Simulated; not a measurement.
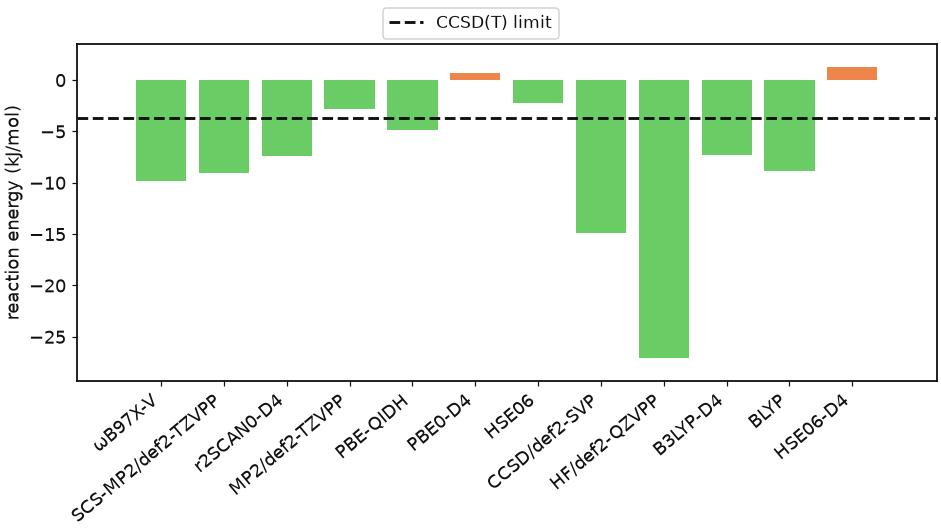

Electronic reaction energy of SiNH₅TeO₂ (N[Si](O)(O)[TeH]) + NH₃ (N) → SiN₂H₆O₂ (N[Si](N)(O)O) + H₂Te ([TeH2]) (SMILES in brackets) at several levels (functionals in def2-TZVPP unless a basis is named), isolated molecules at PBE0-D4 triple-zeta geometries, minima by their frequencies, no zero-point or thermal terms. The line is frozen-core CCSD(T) at the basis limit (MP2 extrapolated from triple and quadruple zeta, plus CCSD(T) less MP2 in a smaller set). PBE-QIDH holds a correlation term that converges slowly with the basis, so part of the distance to the limit is basis error. No dispersion term is added to PBE-QIDH, HSE06 and BLYP. The distance of SCS-MP2/def2-TZVPP, MP2/def2-TZVPP and CCSD/def2-SVP to the limit includes basis error. Core potentials past Kr. The limit lies 7.3 kJ/mol from CCSD(T)/def2-TZVPP, so the line itself is uncertain by a part of that.

### Which level comes closest to the line (CCSD(T) limit), and which misses most?

Closest MP2/def2-TZVPP (−2.8 kJ/mol), against −3.7 kJ/mol; farthest HF/def2-QZVPP (−27.1 kJ/mol).

### What range do the values span, the line included?

From −27.1 kJ/mol (HF/def2-QZVPP) to 1.3 kJ/mol (HSE06-D4).

Note: outer-core shells are correlated without core-valence functions, which makes the correlated values less sure; spin-orbit coupling is left out, and with Te it can shift these values.
